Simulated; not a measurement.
# Electronic density of states of amorphous HfO₂ at 8.62 g/cm³ by PBEsol, PBE, r²SCAN and HSE06

Amorphous HfO₂ at 8.62 g/cm³. The cell has 84 atoms. It was melted and quenched with a classical force field, with Zr in place of Hf, then relaxed with PBE. The same atoms were then run with PBEsol, PBE, r²SCAN and HSE06, each at the Γ point alone. Each curve has its zero at its own highest filled level.

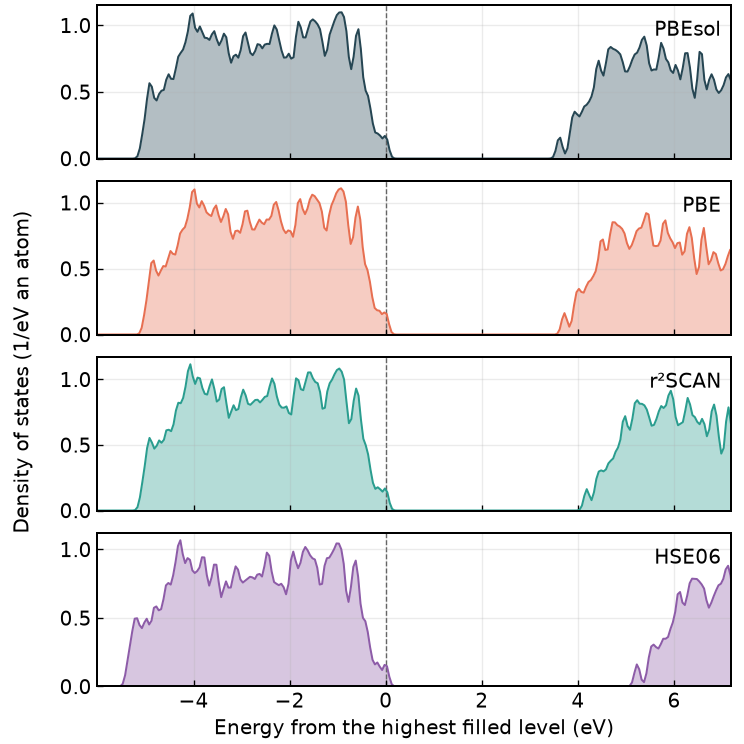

| functional | gap (eV) |
| --- | --- |
| PBEsol | 3.62 |
| PBE | 3.72 |
| r²SCAN | 4.18 |
| HSE06 | 5.23 |

From PBEsol to HSE06 the gap grows by 1.61 eV, from 3.62 to 5.23 eV. Spin–orbit coupling is left out.

Values given without a source come from calculations.

Measured cost of the runs behind these results (SCF and DOS, HfO2, 84 atoms, k-mesh 1×1×1), all on 4 threads of Arm Neoverse V1, shared host:

| level | cutoff | wall time |
| --- | --- | --- |
| PBE | 420 eV | 52 s |
| HSE06 | 420 eV | 13 min |
| r2SCAN | 500 eV | 81 s |
| PBEsol | 420 eV | 46 s |
